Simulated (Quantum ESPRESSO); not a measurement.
# Band extrema and thermoelectric coefficients of ZnH2 (invented, CdI2 type), part 2 of 6

How do electrons and holes move in ZnH2 (invented, CdI2 type)? Find the band edges, their curvature and the transport coefficients against doping.

Quantum ESPRESSO 7.5; DFT PBEsol, scalar-relativistic, plane waves, GBRV ultrasoft pseudopotentials.

So far, gap on the ground-state mesh (eV): step 2 (a first look on a coarse mesh) 1.67.

## (3) Relaxation

Band edges move by tens of meV for each per cent of volume, so cell and ions are relaxed before anything is read from the bands.

Input file relax.in:

```
 &control
    calculation='vc-relax',
    prefix='x',
    outdir='./tmp',
    pseudo_dir='./pseudo',
    tprnfor=.true.,
    tstress=.true.,
    forc_conv_thr=2.0d-05,
    etot_conv_thr=1.0d-07,
    nstep=40,
 /
 &system
    ibrav=0,
    nat=3,
    ntyp=2,
    ecutwfc=45.0,
    ecutrho=270.0,
    occupations='fixed',
    nbnd=13,
 /
 &electrons
    conv_thr=1.0d-11,
    mixing_beta=0.7,
    electron_maxstep=100,
 /
 &ions
 /
 &cell
    press_conv_thr=0.1,
 /
ATOMIC_SPECIES
 Zn     65.3800  Zn.upf
 H       1.0080  H.upf
CELL_PARAMETERS angstrom
     3.026417123    0.000000000    0.000000000
    -1.513208562    2.620954111    0.000000000
     0.000000000    0.000000000    5.371060000
ATOMIC_POSITIONS crystal
 Zn     0.000000000   0.000000000   0.000000000
 H      0.333333333   0.666666667   0.230035000
 H      0.666666667   0.333333333   0.769965000
K_POINTS automatic
 9 9 6 0 0 0
```

On the command line:

```console
$ OMP_NUM_THREADS=1 mpirun -n 4 pw.x -nk 4 -in relax.in > relax.out
```

What it wrote:

```text
[banner, memory and clock lines left out]
Program PWSCF v.7.5

     Message from routine setup:
     using ibrav=0 with symmetry is DISCOURAGED, use correct ibrav instead

     G-vector sticks info

     bravais-lattice index     =            0
     lattice parameter (alat)  =       5.7191  a.u.
     unit-cell volume          =     287.5046 (a.u.)^3
     number of atoms/cell      =            3
     number of atomic types    =            2
     number of electrons       =        22.00
     number of Kohn-Sham states=           13
     kinetic-energy cutoff     =      45.0000  Ry
     charge density cutoff     =     270.0000  Ry
     scf convergence threshold =      1.0E-11
     mixing beta               =       0.7000
     number of iterations used =            8  plain     mixing
     energy convergence thresh.=      1.0E-07
     force convergence thresh. =      2.0E-05
     press convergence thresh. =      1.0E-01
     Exchange-correlation= SLA  PW   PSX  PSC
                           (   1   4  10   8   0   0   0)
     nstep                     =           40

     celldm(1)=   5.719100  celldm(2)=   0.000000  celldm(3)=   0.000000
     celldm(4)=   0.000000  celldm(5)=   0.000000  celldm(6)=   0.000000

     crystal axes: (cart. coord. in units of alat)
               a(1) = (   1.000000   0.000000   0.000000 )
               a(2) = (  -0.500000   0.866025   0.000000 )
               a(3) = (   0.000000   0.000000   1.774726 )

     reciprocal axes: (cart. coord. in units 2 pi/alat)
               b(1) = (  1.000000  0.577350 -0.000000 )
               b(2) = (  0.000000  1.154701  0.000000 )
               b(3) = (  0.000000 -0.000000  0.563467 )

     PseudoPot. # 1 for Zn read from file:
     ./pseudo/Zn.upf
     Pseudo is Ultrasoft, Zval = 20.0
     Using radial grid of  943 points,  6 beta functions with:
                l(1) =   0
                l(2) =   0
                l(3) =   1
                l(4) =   1
                l(5) =   2
                l(6) =   2
     Q(r) pseudized with  8 coefficients,  rinner =    1.100   1.100   1.100
                                                       1.100   1.100

     PseudoPot. # 2 for H  read from file:
     ./pseudo/H.upf
     Pseudo is Ultrasoft, Zval =  1.0
     Using radial grid of  615 points,  2 beta functions with:
                l(1) =   0
                l(2) =   0
     Q(r) pseudized with  8 coefficients,  rinner =    0.700

     atomic species   valence    mass     pseudopotential
     Zn               20.00    65.38000     Zn( 1.00)
     H                 1.00     1.00800     H ( 1.00)

     12 Sym. Ops., with inversion, found

   Cartesian axes

     site n.     atom                  positions (alat units)
         1        Zn     tau(   1) = (   0.0000000   0.0000000   0.0000000  )
         2        H      tau(   2) = (  -0.0000000   0.5773503   0.4082490  )
         3        H      tau(   3) = (   0.5000000   0.2886751   1.3664766  )

     number of k points=    62
                       cart. coord. in units 2pi/alat
        k(    1) = (   0.0000000   0.0000000   0.0000000), wk =   0.0041152
        k(    2) = (   0.0000000   0.0000000   0.0939112), wk =   0.0082305
        k(    3) = (   0.0000000   0.0000000   0.1878225), wk =   0.0082305
        k(    4) = (   0.0000000   0.0000000  -0.2817337), wk =   0.0041152
        k(    5) = (   0.0000000   0.1283001   0.0000000), wk =   0.0246914
        k(    6) = (   0.0000000   0.1283001   0.0939112), wk =   0.0246914
        k(    7) = (   0.0000000   0.1283001   0.1878225), wk =   0.0246914
        k(    8) = (   0.0000000   0.1283001  -0.2817337), wk =   0.0246914
        k(    9) = (   0.0000000   0.2566001   0.0000000), wk =   0.0246914
        k(   10) = (   0.0000000   0.2566001   0.0939112), wk =   0.0246914
        k(   11) = (   0.0000000   0.2566001   0.1878225), wk =   0.0246914
        k(   12) = (   0.0000000   0.2566001  -0.2817337), wk =   0.0246914
        k(   13) = (   0.0000000   0.3849002   0.0000000), wk =   0.0246914
        k(   14) = (   0.0000000   0.3849002   0.0939112), wk =   0.0246914
        k(   15) = (   0.0000000   0.3849002   0.1878225), wk =   0.0246914
        k(   16) = (   0.0000000   0.3849002  -0.2817337), wk =   0.0246914
[...]
Dense  grid:    21443 G-vectors     FFT dimensions: (  30,  30,  54)

     Smooth grid:    11695 G-vectors     FFT dimensions: (  25,  25,  45)

     Initial potential from superposition of free atoms

     starting charge      21.9998, renormalised to      22.0000
     Starting wfcs are   15 randomized atomic wfcs

     per-process dynamical memory:    26.6 Mb

     Self-consistent Calculation

     iteration #  1     ecut=    45.00 Ry     beta= 0.70
     Davidson diagonalization with overlap
     ethr =  1.00E-02,  avg # of iterations =  2.7

     Threshold (ethr) on eigenvalues was too large:
     Diagonalizing with lowered threshold

     Davidson diagonalization with overlap
     ethr =  5.63E-04,  avg # of iterations =  1.2

     total energy              =    -463.38113032 Ry
     estimated scf accuracy    <       0.12318541 Ry

     iteration #  2     ecut=    45.00 Ry     beta= 0.70
     Davidson diagonalization with overlap
     ethr =  5.60E-04,  avg # of iterations =  2.2

     total energy              =    -463.40229834 Ry
     estimated scf accuracy    <       0.09376186 Ry

     iteration #  3     ecut=    45.00 Ry     beta= 0.70
     Davidson diagonalization with overlap
     ethr =  4.26E-04,  avg # of iterations =  2.0

     total energy              =    -463.42422792 Ry
     estimated scf accuracy    <       0.00291799 Ry

     iteration #  4     ecut=    45.00 Ry     beta= 0.70
     Davidson diagonalization with overlap
     ethr =  1.33E-05,  avg # of iterations =  2.6

     total energy              =    -463.42481051 Ry
     estimated scf accuracy    <       0.00008289 Ry

     iteration #  5     ecut=    45.00 Ry     beta= 0.70
     Davidson diagonalization with overlap
     ethr =  3.77E-07,  avg # of iterations =  2.2

     total energy              =    -463.42482137 Ry
     estimated scf accuracy    <       0.00000188 Ry

     iteration #  6     ecut=    45.00 Ry     beta= 0.70
     Davidson diagonalization with overlap
     ethr =  8.54E-09,  avg # of iterations =  2.0

     total energy              =    -463.42482153 Ry
     estimated scf accuracy    <       0.00000005 Ry

     iteration #  7     ecut=    45.00 Ry     beta= 0.70
     Davidson diagonalization with overlap
     ethr =  2.25E-10,  avg # of iterations =  2.1

     total energy              =    -463.42482154 Ry
[...]
Using radial grid of  615 points,  2 beta functions with:
                l(1) =   0
                l(2) =   0
     Q(r) pseudized with  8 coefficients,  rinner =    0.700

     atomic species   valence    mass     pseudopotential
     Zn               20.00    65.38000     Zn( 1.00)
     H                 1.00     1.00800     H ( 1.00)

     12 Sym. Ops., with inversion, found

   Cartesian axes

     site n.     atom                  positions (alat units)
         1        Zn     tau(   1) = (   0.0000000   0.0000000  -0.0000000  )
         2        H      tau(   2) = (  -0.0000000   0.5224857   0.3254410  )
         3        H      tau(   3) = (   0.4524859   0.2612429   1.0828919  )

     number of k points=    62
                       cart. coord. in units 2pi/alat
[...]
k(   55) = (   0.0000000   0.5670897  -0.1183432), wk =   0.0246914
        k(   56) = (   0.0000000   0.5670897  -0.2366865), wk =   0.0246914
        k(   57) = (  -0.1227785   0.3544311  -0.1183432), wk =   0.0493827
        k(   58) = (  -0.1227785   0.3544311  -0.2366865), wk =   0.0493827
        k(   59) = (  -0.1227785   0.4962035  -0.1183432), wk =   0.0493827
        k(   60) = (  -0.1227785   0.4962035  -0.2366865), wk =   0.0493827
        k(   61) = (  -0.2455571   0.5670897  -0.1183432), wk =   0.0493827
        k(   62) = (  -0.2455571   0.5670897  -0.2366865), wk =   0.0493827

     Dense  grid:    14053 G-vectors     FFT dimensions: (  27,  27,  45)

     Smooth grid:     7571 G-vectors     FFT dimensions: (  24,  24,  36)

     Initial potential from superposition of free atoms

     starting charge      21.9998, renormalised to      22.0000
     Starting wfcs are   15 randomized atomic wfcs

     per-process dynamical memory:    44.5 Mb

     Self-consistent Calculation

[...]
total energy              =    -463.48155342 Ry
[...]
iteration #  4     ecut=    45.00 Ry     beta= 0.70
     Davidson diagonalization with overlap
     ethr =  1.08E-05,  avg # of iterations =  2.2

     total energy              =    -463.48187510 Ry
     estimated scf accuracy    <       0.00004310 Ry

     iteration #  5     ecut=    45.00 Ry     beta= 0.70
     Davidson diagonalization with overlap
     ethr =  1.96E-07,  avg # of iterations =  2.1

     total energy              =    -463.48188939 Ry
     estimated scf accuracy    <       0.00000219 Ry

     iteration #  6     ecut=    45.00 Ry     beta= 0.70
     Davidson diagonalization with overlap
     ethr =  9.97E-09,  avg # of iterations =  2.0

     total energy              =    -463.48188968 Ry
     estimated scf accuracy    <          7.8E-09 Ry

     iteration #  7     ecut=    45.00 Ry     beta= 0.70
     Davidson diagonalization with overlap
     ethr =  3.53E-11,  avg # of iterations =  2.5

     total energy              =    -463.48188968 Ry
     estimated scf accuracy    <          2.4E-09 Ry

     iteration #  8     ecut=    45.00 Ry     beta= 0.70
     Davidson diagonalization with overlap
     ethr =  1.08E-11,  avg # of iterations =  2.0

     total energy              =    -463.48188969 Ry
     estimated scf accuracy    <          4.4E-10 Ry

     iteration #  9     ecut=    45.00 Ry     beta= 0.70
     Davidson diagonalization with overlap
     ethr =  2.01E-12,  avg # of iterations =  2.0

     total energy              =    -463.48188969 Ry
     estimated scf accuracy    <          1.6E-12 Ry

     iteration # 10     ecut=    45.00 Ry     beta= 0.70
     Davidson diagonalization with overlap
     ethr =  1.00E-13,  avg # of iterations =  2.0

     total energy              =    -463.48188969 Ry
     estimated scf accuracy    <          2.4E-12 Ry

     iteration # 11     ecut=    45.00 Ry     beta= 0.70
     Davidson diagonalization with overlap
     ethr =  1.00E-13,  avg # of iterations =  1.0

     End of self-consistent calculation

[...]
k =-0.0000-0.0000-0.3550 (   978 PWs)   bands (ev):

[...]
k = 0.1228 0.6380 0.1183 (   940 PWs)   bands (ev):

[...]
k = 0.1228 0.6380 0.2367 (   942 PWs)   bands (ev):

[...]
k = 0.2456 0.4253 0.1183 (   944 PWs)   bands (ev):

[...]
k = 0.2456 0.4253 0.2367 (   952 PWs)   bands (ev):

[...]
k = 0.2456 0.5671 0.1183 (   952 PWs)   bands (ev):

[...]
k = 0.2456 0.5671 0.2367 (   948 PWs)   bands (ev):

[...]
k = 0.3683 0.6380 0.1183 (   963 PWs)   bands (ev):

[...]
k = 0.3683 0.6380 0.2367 (   948 PWs)   bands (ev):

[...]
k = 0.0000 0.1418-0.1183 (   966 PWs)   bands (ev):

[...]
k = 0.0000 0.1418-0.2367 (   971 PWs)   bands (ev):

[...]
k = 0.0000 0.2835-0.1183 (   967 PWs)   bands (ev):

[...]
k = 0.0000 0.2835-0.2367 (   955 PWs)   bands (ev):

[...]
k = 0.0000 0.4253-0.1183 (   955 PWs)   bands (ev):

[...]
k = 0.0000 0.4253-0.2367 (   947 PWs)   bands (ev):

[...]
k = 0.0000 0.5671-0.1183 (   948 PWs)   bands (ev):

  -119.3537 -73.6904 -73.6826 -73.6758  -2.0222  -1.1378  -0.5012  -0.4498
    -0.1507   0.8019   4.9314   8.9757  11.3123

          k = 0.0000 0.5671-0.2367 (   940 PWs)   bands (ev):

  -119.3537 -73.6905 -73.6825 -73.6757  -2.0297  -1.1626  -0.5040  -0.4218
    -0.1506   1.0199   4.9902   8.2139  10.3285

          k =-0.1228 0.3544-0.1183 (   956 PWs)   bands (ev):

  -119.3543 -73.6833 -73.6830 -73.6748  -2.2167  -1.4025  -0.8576  -0.5749
    -0.4548  -0.2664   4.5709  11.4439  12.6938

          k =-0.1228 0.3544-0.2367 (   953 PWs)   bands (ev):

  -119.3543 -73.6833 -73.6830 -73.6748  -2.0537  -1.4452  -0.8727  -0.5289
    -0.4238  -0.2038   3.7146  11.6793  13.2686

          k =-0.1228 0.4962-0.1183 (   952 PWs)   bands (ev):

  -119.3538 -73.6883 -73.6827 -73.6767  -1.8706  -1.1218  -0.7588  -0.5218
    -0.4015   0.6092   5.4540   9.0717  11.9958

          k =-0.1228 0.4962-0.2367 (   947 PWs)   bands (ev):

  -119.3538 -73.6883 -73.6827 -73.6767  -1.8718  -1.1391  -0.7389  -0.5149
    -0.3624   0.7935   5.0560   8.7819  11.4665

          k =-0.2456 0.5671-0.1183 (   952 PWs)   bands (ev):

  -119.3535 -73.6881 -73.6824 -73.6808  -1.6617  -1.1212  -0.9198  -0.6009
    -0.4285   2.3564   5.2292   8.6938  11.1590

          k =-0.2456 0.5671-0.2367 (   948 PWs)   bands (ev):

  -119.3535 -73.6880 -73.6824 -73.6807  -1.6737  -1.1110  -0.9300  -0.6017
    -0.4028   2.5603   5.2457   8.6973  10.3725

     highest occupied, lowest unoccupied level (ev):     5.8026    7.5273

!    total energy              =    -463.48188969 Ry
     estimated scf accuracy    <          1.3E-14 Ry

     The total energy is the sum of the following terms:
     one-electron contribution =    -474.56569167 Ry
     hartree contribution      =     240.54691463 Ry
     xc contribution           =     -43.09780981 Ry
     ewald contribution        =    -186.36530283 Ry

     convergence has been achieved in  11 iterations

     Forces acting on atoms (cartesian axes, Ry/au):

     atom    1 type  1   force =    -0.00000000    0.00000000    0.00000000
     atom    2 type  2   force =     0.00000000    0.00000000    0.00002057
     atom    3 type  2   force =    -0.00000000   -0.00000000   -0.00002057

     Total force =     0.000029     Total SCF correction =     0.000000

     Computing stress (Cartesian axis) and pressure

          total   stress  (Ry/bohr**3)                   (kbar)     P=       -3.56
  -0.00002523  -0.00000000   0.00000000           -3.71       -0.00        0.00
  -0.00000000  -0.00002523   0.00000000           -0.00       -3.71        0.00
   0.00000000   0.00000000  -0.00002218            0.00        0.00       -3.26

     XML data file, charge density, pseudopotentials, collected wavefunctions
```

The job ended after 89 s (4 MPI ranks of Intel Xeon Platinum 8375C at 2.90GHz (Ice Lake), shared host; peak memory 0.08 GiB; 5.9 min of CPU time).

The steps of the relaxation (22 of 25):

| step | energy less that of the first step (eV) | largest force (eV/Å) | volume (Å³) |
| --- | --- | --- | --- |
| 1 | 0.0000 | 1.1946 | 42.60 |
| 2 | -0.2686 | 1.0458 | 39.86 |
| 3 | -0.5865 | 0.7450 | 35.98 |
| 4 | -0.7796 | 0.0475 | 30.60 |
| 6 | -0.7857 | 0.0912 | 31.13 |
| 7 | -0.7877 | 0.0652 | 31.11 |
| 8 | -0.7897 | 0.0233 | 31.03 |
| 9 | -0.7907 | 0.0325 | 30.89 |
| 10 | -0.7907 | 0.0369 | 30.86 |
| 11 | -0.7908 | 0.0403 | 30.82 |
| 12 | -0.7910 | 0.0437 | 30.77 |
| 14 | -0.7917 | 0.0520 | 30.54 |
| 15 | -0.7923 | 0.0581 | 30.34 |
| 16 | -0.7931 | 0.0658 | 30.04 |
| 17 | -0.7944 | 0.0763 | 29.58 |
| 18 | -0.7959 | 0.0907 | 28.88 |
| 19 | -0.7969 | 0.1055 | 27.82 |
| 20 | -0.7976 | 0.0875 | 28.03 |
| 22 | -0.7993 | 0.0033 | 27.85 |
| 23 | -0.7994 | 0.0012 | 27.68 |
| 24 | -0.7994 | 0.0001 | 27.69 |
| 25 | -0.7765 | 0.0005 | 27.69 |

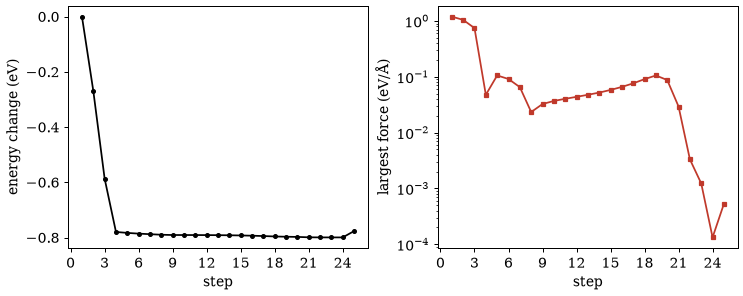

Energy and largest force along the relaxation.

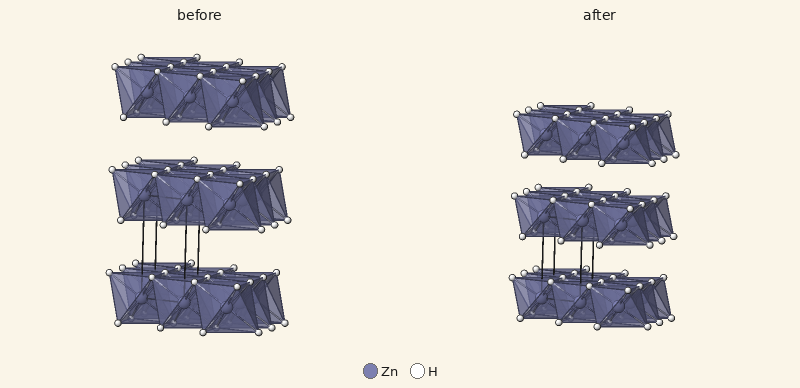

Before and after, at one scale.

| cell as run | before | after | change |
| --- | --- | --- | --- |
| a (Å) | 3.026 | 2.739 | -9.5 % |
| b (Å) | 3.026 | 2.739 | -9.5 % |
| c (Å) | 5.371 | 4.262 | -20.6 % |
| volume (Å³/atom) | 14.20 | 9.23 | -35.0 % |

Final coordinates:

```
CELL_PARAMETERS angstrom
2.73882 0.00000 0.00000
-1.36941 2.37189 0.00000
0.00000 0.00000 4.26220
ATOMIC_POSITIONS crystal
Zn 0.00000 0.00000 0.00000
H 0.33333 0.66667 0.23108
H 0.66667 0.33333 0.76892
```

Numbers from this step:

```yaml
free_energy: -6305.9924 eV
energy_per_atom: -2101.9975 eV
volume_per_atom: 9.229 Å³
pressure: -0.3560 GPa
gap_on_the_ground_state_mesh: 1.725 eV
```

The relaxation ends with a largest force of 5.3e-4 eV/Å.

(Continued in part 3 of 6.)

[Launcher and loader lines and one remark on files are left out of these logs.]

[Logs are printed without paths, hosts, clocks, repeated set-up lines and the standing remarks that a program may print on its own settings, such as how far it seeks lower states.]

[Hosts, paths, dates, database ids (printed as entryN), source tags and the programs' standing remarks are cut or masked in the printed files.]
